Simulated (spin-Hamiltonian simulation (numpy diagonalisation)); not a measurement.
# Ag²⁺: what one parameter does to the EPR spectrum

Both are simulated powder spectra of Ag²⁺ at 9.5 GHz, from spin Hamiltonians that differ in one respect. The neighbouring atoms with a nuclear spin changed: four Cs (22.5 MHz to ¹³³Cs) in the first, none in the second.

For spectrum 1: spin S = 1/2; g = 2.0691, 2.0773 and 2.4864 along x, y and z; A⊥(¹⁰⁹Ag) = 76.7 MHz and A∥(¹⁰⁹Ag) = 81.4 MHz; four neighbouring Cs atoms with an isotropic coupling of 22.5 MHz and a dipolar one of 0.640 MHz to ¹³³Cs.

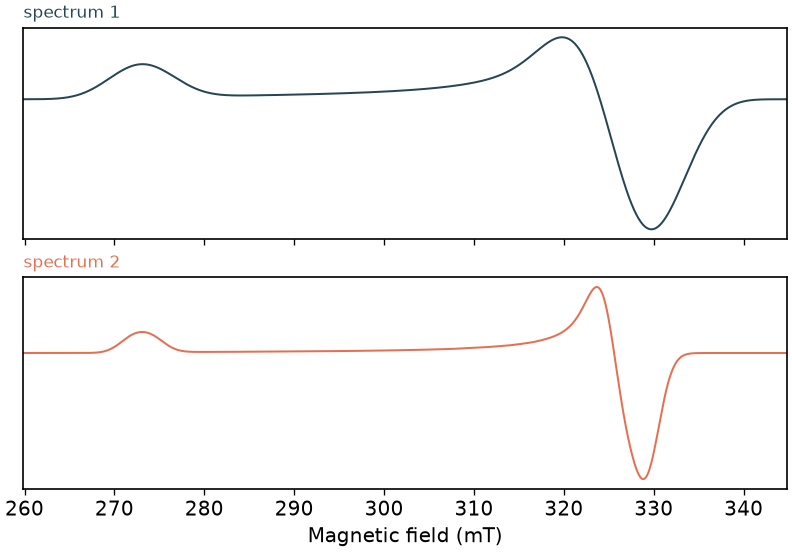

In spectrum 1: the ¹³³Cs neighbours couple by only 0.73 mT a step, under the line width of 3 mT, so they broaden the lines without splitting them. Spectrum 2 has no neighbouring nuclei that would split or broaden its lines.
